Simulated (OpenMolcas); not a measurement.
**A workflow on C8H18 (2,5-dimethylhexane)**

Wanted: the energy (HF/ANO-RCC-MB), then the energy (CASSCF(8,8)/ANO-RCC-VDZ), then the energy (CASPT2(8,8)/ANO-RCC-VDZ) of C8H18 (2,5-dimethylhexane). 

Program for the calculation: OpenMolcas 26.06.

## Step 1: The molecule

C8H18: 26 atoms, total charge 0, spin state singlet. SMILES: `CC(C)CCC(C)C`. The coordinates come from a PBE0-D4/def2-TZVP relaxation. This is one conformer, not always the lowest.

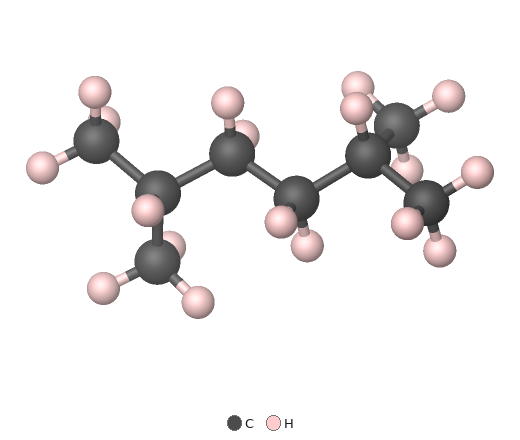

The structure, seen from a chosen angle (carbon dark grey, hydrogen pink).

## Step 2: A single-point energy at HF/ANO-RCC-MB (DKH2) (run 1)

File step1.inp:

```
&GATEWAY
  Coord
  26
  angstrom
  C       -2.077400       1.174500       1.124200
  C       -0.965100       1.729600       0.245400
  C       -1.529200       2.711000      -0.771400
  C       -0.181300       0.624900      -0.458500
  C        0.548200      -0.328400       0.474500
  C        1.500800      -1.296700      -0.222000
  C        0.773100      -2.228400      -1.181200
  C        2.287900      -2.098000       0.804500
  H       -2.641500       1.981800       1.598300
  H       -2.780900       0.585100       0.526400
  H       -1.692100       0.530600       1.917200
  H       -0.263000       2.275200       0.890800
  H       -2.237500       2.210100      -1.439500
  H       -0.738400       3.143400      -1.390000
  H       -2.060500       3.531300      -0.281600
  H        0.551700       1.090300      -1.129600
  H       -0.872500       0.068200      -1.103200
  H       -0.173500      -0.913400       1.057500
  H        1.120300       0.260800       1.202500
  H        2.214200      -0.698600      -0.805600
  H        0.266500      -1.682600      -1.979600
  H        0.019100      -2.816500      -0.647100
  H        1.468900      -2.929500      -1.649400
  H        3.004100      -2.768800       0.322800
  H        1.615700      -2.712600       1.412300
  H        2.842400      -1.443300       1.482000
  Basis=ANO-RCC-MB
  Group=NoSym

&SEWARD

&SCF
  PrOrbitals=0
```

Command:

```sh
$ export MOLCAS_MEM=1860
$ pymolcas step1.inp > step1.log
```

Standard output:

```text
--- Start Module: gateway ---
[...]
--- Stop Module: gateway /rc=_RC_ALL_IS_WELL_ ---
--- Start Module: seward ---
[...]
      Basis functions           58
--- Stop Module: seward /rc=_RC_ALL_IS_WELL_ ---
[...]
--- Start Module: scf ---
[...]
       Convergence after   8 Iterations
[...]
::    Total SCF energy                               -313.2107068256
[...]
      Total spin, S                                     0.0000000000
[...]
      Total electronic charge=   66.000000
      Total            charge=   -0.000000
[...]
      Dipole Moment (debye):
      Origin of the operator (angstrom)=    0.0344    0.0278    0.0015
                   X=  8.0929E-02               Y=  6.5482E-02               Z=  3.6333E-03           Total=  1.0417E-01
      Quadrupole Moment (debye*angstrom):
[...]
--- Stop Module: scf /rc=_RC_ALL_IS_WELL_ ---
[...]
```

Run time: 16 s. Hardware: 1 thread of Arm Neoverse V2, shared host; peak memory 0.4 GiB.

## Step 3: A single-point energy at CASSCF(8,8)/ANO-RCC-VDZ (DKH2, RICD fitting) (run 2)

File step2.inp:

```
* C8H18 CASSCF
&GATEWAY
Coord
26
angstrom
C       -2.077400       1.174500       1.124200
C       -0.965100       1.729600       0.245400
C       -1.529200       2.711000      -0.771400
C       -0.181300       0.624900      -0.458500
C        0.548200      -0.328400       0.474500
C        1.500800      -1.296700      -0.222000
C        0.773100      -2.228400      -1.181200
C        2.287900      -2.098000       0.804500
H       -2.641500       1.981800       1.598300
H       -2.780900       0.585100       0.526400
H       -1.692100       0.530600       1.917200
H       -0.263000       2.275200       0.890800
H       -2.237500       2.210100      -1.439500
H       -0.738400       3.143400      -1.390000
H       -2.060500       3.531300      -0.281600
H        0.551700       1.090300      -1.129600
H       -0.872500       0.068200      -1.103200
H       -0.173500      -0.913400       1.057500
H        1.120300       0.260800       1.202500
H        2.214200      -0.698600      -0.805600
H        0.266500      -1.682600      -1.979600
H        0.019100      -2.816500      -0.647100
H        1.468900      -2.929500      -1.649400
H        3.004100      -2.768800       0.322800
H        1.615700      -2.712600       1.412300
H        2.842400      -1.443300       1.482000
Basis=ANO-RCC-MB
Group=NoSym
&SEWARD
&RASSCF
FileOrb=$CurrDir/step1.ScfOrb
Spin=1
Nactel=8 0 0
Inactive=29
Ras2=8
OrbListing=Nothing
>>> COPY $Project.RunFile RUNFIL1
>>> COPY $Project.RasOrb INPORB
&GATEWAY
Coord
26
angstrom
C       -2.077400       1.174500       1.124200
C       -0.965100       1.729600       0.245400
C       -1.529200       2.711000      -0.771400
C       -0.181300       0.624900      -0.458500
C        0.548200      -0.328400       0.474500
C        1.500800      -1.296700      -0.222000
C        0.773100      -2.228400      -1.181200
C        2.287900      -2.098000       0.804500
H       -2.641500       1.981800       1.598300
H       -2.780900       0.585100       0.526400
H       -1.692100       0.530600       1.917200
H       -0.263000       2.275200       0.890800
H       -2.237500       2.210100      -1.439500
H       -0.738400       3.143400      -1.390000
H       -2.060500       3.531300      -0.281600
H        0.551700       1.090300      -1.129600
H       -0.872500       0.068200      -1.103200
H       -0.173500      -0.913400       1.057500
H        1.120300       0.260800       1.202500
H        2.214200      -0.698600      -0.805600
H        0.266500      -1.682600      -1.979600
H        0.019100      -2.816500      -0.647100
H        1.468900      -2.929500      -1.649400
H        3.004100      -2.768800       0.322800
H        1.615700      -2.712600       1.412300
H        2.842400      -1.443300       1.482000
Basis=ANO-RCC-VDZ
Group=NoSym
RICD
&SEWARD
>>> COPY $Project.RunFile RUNFIL2
&EXPBAS
&RASSCF
FileOrb=$Project.ExpOrb
Spin=1
Nactel=8 0 0
Inactive=29
Ras2=8
OrbListing=Nothing
OrbAppear=Compact
```

Command:

```sh
$ export MOLCAS_MEM=1860
$ pymolcas step2.inp > step2.log
```

Standard output:

```text
--- Start Module: gateway ---
[...]
--- Stop Module: gateway /rc=_RC_ALL_IS_WELL_ ---
[...]
      Basis functions           58
[...]
      Number of active orbitals                  8
[...]
      Spin quantum number                      0.0
[...]
      Active orbitals                            8
[...]
      Number of CSFs                          1764
[...]
      Number of root(s) required                 1
[...]
 ###    WARNING: Large orbital rotation.                                     ###
 ###############################################################################
      Molecular orbital  31 of symmetry 1 MO space 2  weight is    0.387509
[...]
      Convergence after 18 iterations
[...]
      printout of CI-coefficients larger than  0.05 for root  1
      energy=    -313.274459
      conf/sym  11111111     Coeff  Weight
             1  22220000   0.98072 0.96181
            29  22udud00   0.05948 0.00354
      Natural orbitals and occupation numbers for root  1
      sym 1:   1.981928   1.984608   1.978439   1.977514   0.020382   0.020119   0.019779   0.017232
      ************************************************************************************************************************
      *                                                    Final results                                                     *
[...]
::    RASSCF root number  1 Total energy:   -313.27445946
[...]
      Basis functions          108
[...]
--- Start Module: expbas ---
[...]
--- Stop Module: expbas /rc=_RC_ALL_IS_WELL_ ---
--- Start Module: rasscf ---
[...]
      Convergence after 11 iterations
[...]
      Natural orbitals and occupation numbers for root  1
      sym 1:   1.981601   1.984178   1.978752   1.978157   0.020321   0.020323   0.019692   0.016976
      ************************************************************************************************************************
      *                                                    Final results                                                     *
[...]
::    RASSCF root number  1 Total energy:   -313.54868294
[...]
      Total electronic charge=   66.000000
      Total            charge=   -0.000000
[...]
      Dipole Moment (debye):
      Origin of the operator (angstrom)=    0.0344    0.0278    0.0015
                   X=  9.1677E-02               Y=  7.4143E-02               Z=  4.1401E-03           Total=  1.1798E-01
      Quadrupole Moment (debye*angstrom):
[...]
--- Stop Module: rasscf /rc=_RC_ALL_IS_WELL_ ---
[...]
```

Run time: 25 s. Hardware: 1 thread of Arm Neoverse V2, shared host; peak memory 0.4 GiB.

## Step 4: A single-point energy at CASPT2(8,8)/ANO-RCC-VDZ (DKH2, RICD fitting, ipea shift 0.25 Eh, pt2 variant SS) (run 3)

File step3.input:

```
>>> EXPORT MOLCAS_PRINT=2

&GATEWAY
 Coord
 26
 angstrom
 C       -2.077400       1.174500       1.124200
 C       -0.965100       1.729600       0.245400
 C       -1.529200       2.711000      -0.771400
 C       -0.181300       0.624900      -0.458500
 C        0.548200      -0.328400       0.474500
 C        1.500800      -1.296700      -0.222000
 C        0.773100      -2.228400      -1.181200
 C        2.287900      -2.098000       0.804500
 H       -2.641500       1.981800       1.598300
 H       -2.780900       0.585100       0.526400
 H       -1.692100       0.530600       1.917200
 H       -0.263000       2.275200       0.890800
 H       -2.237500       2.210100      -1.439500
 H       -0.738400       3.143400      -1.390000
 H       -2.060500       3.531300      -0.281600
 H        0.551700       1.090300      -1.129600
 H       -0.872500       0.068200      -1.103200
 H       -0.173500      -0.913400       1.057500
 H        1.120300       0.260800       1.202500
 H        2.214200      -0.698600      -0.805600
 H        0.266500      -1.682600      -1.979600
 H        0.019100      -2.816500      -0.647100
 H        1.468900      -2.929500      -1.649400
 H        3.004100      -2.768800       0.322800
 H        1.615700      -2.712600       1.412300
 H        2.842400      -1.443300       1.482000
 Basis
 ANO-RCC-VDZ
 Group
 NoSym
 RICD

&SEWARD

&RASSCF
 FileOrb
 $CurrDir/step2.RasOrb
 Spin
 1
 Nactel
 8 0 0
 Inactive
 29
 Ras2
 8
 OrbListing
 Nothing
 OrbAppear
 Compact

&CASPT2
 Imaginary
 0.2
```

Command:

```sh
$ export MOLCAS_MEM=1860
$ pymolcas step3.input > step3.log
```

Standard output:

```text
--- Start Module: gateway ---
[...]
--- Stop Module: gateway /rc=_RC_ALL_IS_WELL_ ---
[...]
      Basis functions          108
[...]
--- Start Module: rasscf ---
[...]
      Number of active orbitals                  8
[...]
      Spin quantum number                      0.0
[...]
      Active orbitals                            8
[...]
      Number of CSFs                          1764
[...]
      Number of root(s) required                 1
[...]
      Convergence after  5 iterations
[...]
      printout of CI-coefficients larger than  0.05 for root  1
      energy=    -313.548683
      conf/sym  11111111     Coeff  Weight
             1  22220000   0.98077 0.96191
            28  22ud2000  -0.05159 0.00266
            30  22ud0200   0.05164 0.00267
           106  ud2200ud  -0.05993 0.00359
      Natural orbitals and occupation numbers for root  1
      sym 1:   1.981601   1.984179   1.978748   1.978154   0.020323   0.020325   0.019692   0.016977
      ************************************************************************************************************************
      *                                                    Final results                                                     *
[...]
::    RASSCF root number  1 Total energy:   -313.54868294
[...]
      Total electronic charge=   66.000000
      Total            charge=   -0.000000
[...]
      Dipole Moment (debye):
      Origin of the operator (angstrom)=    0.0344    0.0278    0.0015
                   X=  9.1755E-02               Y=  7.4207E-02               Z=  4.1432E-03           Total=  1.1808E-01
      Quadrupole Moment (debye*angstrom):
[...]
--- Stop Module: rasscf /rc=_RC_ALL_IS_WELL_ ---
[...]
--- Start Module: caspt2 ---
[...]
      E2 (Variational):          -0.6744957147
      Total energy:            -314.2231786517
[...]
      Reference weight:           0.79841
[...]
::    CASPT2 Root  1     Total energy:   -314.22317865
[...]
--- Stop Module: caspt2 /rc=_RC_ALL_IS_WELL_ ---
[...]
```

Wall time 12 s (1 thread of Arm Neoverse V2, shared host); peak memory 0.083 GiB.

## Step 5: What came out

| quantity | value |
| --- | --- |
| run 1, HF/ANO-RCC-MB: total energy | -313.21071 Eh |
| run 1, HF/ANO-RCC-MB: dipole moment | 0.10 D |
| run 1, HF/ANO-RCC-MB: HOMO energy | -13.16 eV |
| run 1, HF/ANO-RCC-MB: LUMO energy | 11.92 eV |
| run 1, HF/ANO-RCC-MB: HOMO–LUMO gap | 25.08 eV |
| run 2, CASSCF(8,8)/ANO-RCC-VDZ: total energy | -313.54868 Eh |
| run 2, CASSCF(8,8)/ANO-RCC-VDZ: dipole moment (CASSCF density) | 0.12 D |
| run 3, CASPT2(8,8)/ANO-RCC-VDZ: total energy | -314.22318 Eh |
| run 3, CASPT2(8,8)/ANO-RCC-VDZ: dipole moment (CASSCF density) | 0.12 D |

**Reading.** Mulliken charges (run 2, CASSCF(8,8)/ANO-RCC-VDZ) run from -0.25 on C1 to +0.13 on H17; they depend strongly on the basis.
